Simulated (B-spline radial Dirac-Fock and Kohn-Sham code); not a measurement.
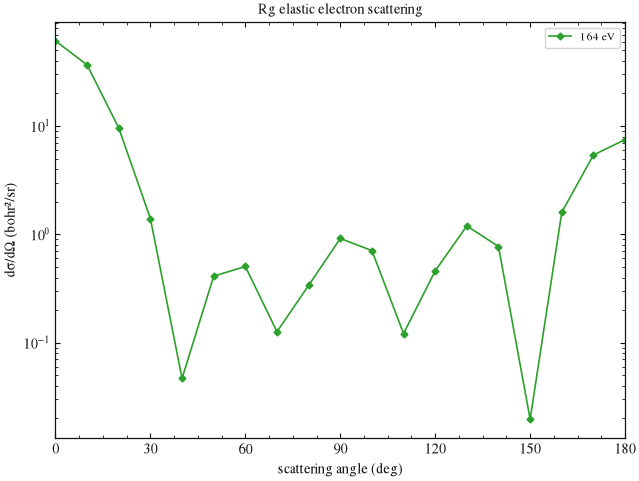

Fig. 1. Differential cross section for elastic electron scattering against angle at 164 eV, computed at the marked angles. The figure is for neutral roentgenium. The calculation used Dirac partial waves in the static Dirac–Fock field with Furness–McCarthy exchange, no polarisation or absorption (a B-spline radial atomic code).

Describe what the figure shows.

At 164 eV the cross section is 61.1 bohr²/sr at 0°, 0.92 at 90° and 7.5 at 180°, with minima near 40°, 70°, 110° and 150°; the integral is 19.4 bohr². The model is rough under about 200 eV.
